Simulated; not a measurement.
# The band structure of honeycomb AlN 4 layers

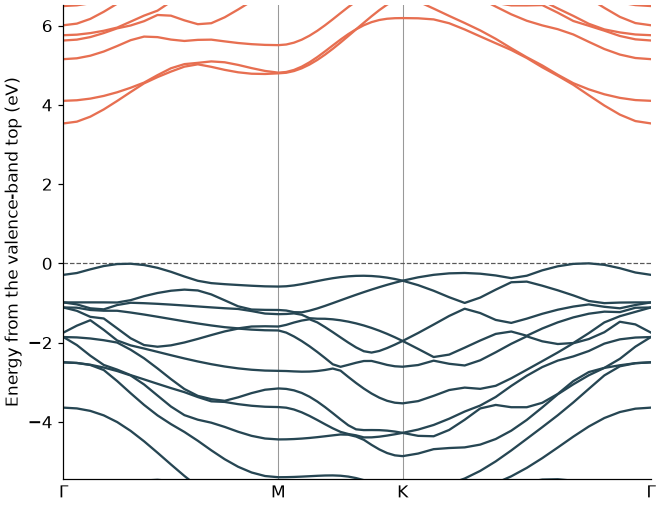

Honeycomb AlN 4 layers, a = 3.233 Å in the plane. The bands below were computed with PBE (a plane-wave cutoff of 420 eV and 18 × 18 × 1 k-points). Zero is the top of the valence band.

On the lines shown, the highest filled state is between Γ and K (about 25 % of the way from Γ), the lowest empty one at Γ. That makes an indirect gap of 3.53 eV. Vertical transitions start at 3.82 eV, at Γ. Another maximum, between Γ and M (about 31 % of the way from Γ), lies only 10 meV lower. PBE as a rule gives too small a gap, so the measured one is probably larger.

| point | highest filled (eV) | lowest empty (eV) | difference (eV) |
| --- | --- | --- | --- |
| Γ | −0.29 | 3.53 | 3.82 |
| M | −0.59 | 4.80 | 5.38 |
| K | −0.44 | 6.19 | 6.63 |

Measured cost: 21 s on 2 threads of Arm Neoverse V2, shared host (SCF, bands and DOS, PBE-D3(BJ), AlN, 8 atoms, k-mesh 18×18×1, cutoff 420 eV).
